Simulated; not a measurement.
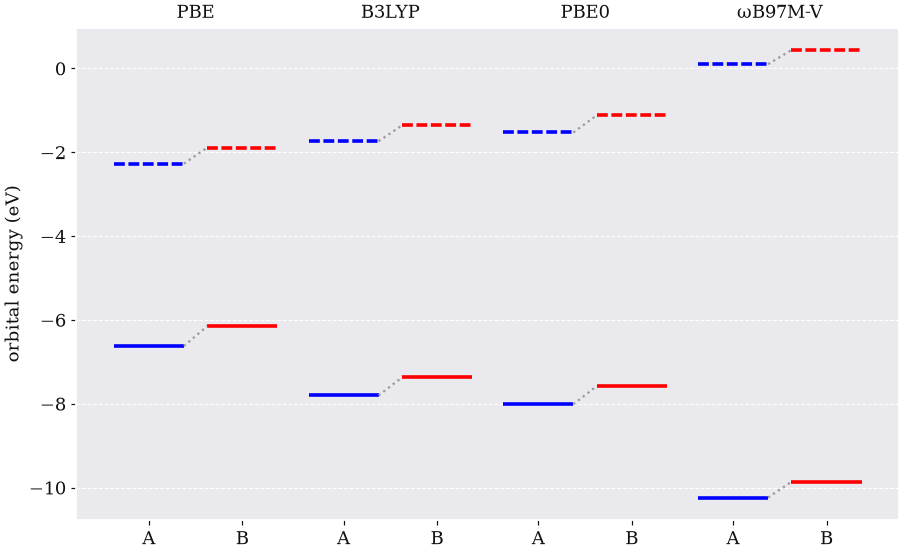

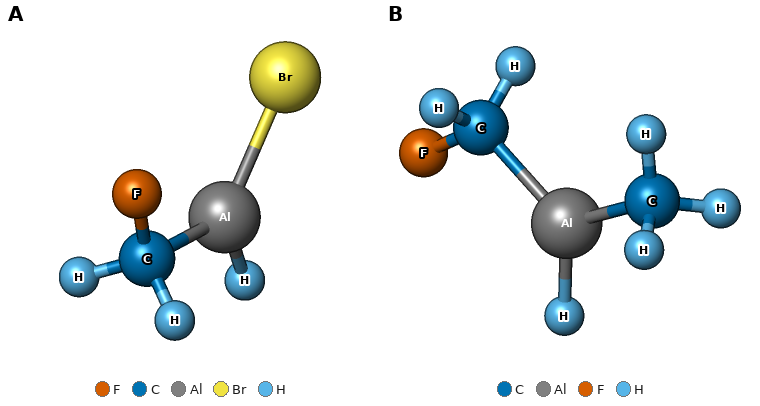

One change: A, CH₃AlBrF (SMILES F[CH2][AlH][Br]), becomes B, C₂H₆AlF (SMILES [CH3][AlH][CH2]F). Br on Al is replaced by CH₃. HOMO (solid) and LUMO (dashed) computed in def2-TZVPP at PBE0-D4/def2-TZVP geometries, both minima by their frequencies, gas phase. Empty levels above zero depend strongly on the basis.

> What does the change do to HOMO and LUMO?

PBE: the HOMO rises by 0.47 eV, the LUMO rises by 0.39 eV, and the separation goes from 4.35 to 4.26 eV. B3LYP: the HOMO rises by 0.43 eV, the LUMO rises by 0.38 eV, and the separation goes from 6.06 to 6.01 eV. PBE0: the HOMO rises by 0.43 eV, the LUMO rises by 0.41 eV, and the separation goes from 6.48 to 6.46 eV. ωB97M-V: the HOMO rises by 0.38 eV, the LUMO rises by 0.34 eV, and the separation goes from 10.34 to 10.30 eV.

> Do the functionals agree on the effect?

They agree on the direction for both levels; the HOMO shift lies between 0.38 and 0.47 eV and the LUMO shift between 0.34 and 0.41 eV, while the separations themselves differ by up to 6.0 eV between functionals.

Note: one conformer of each flexible molecule.
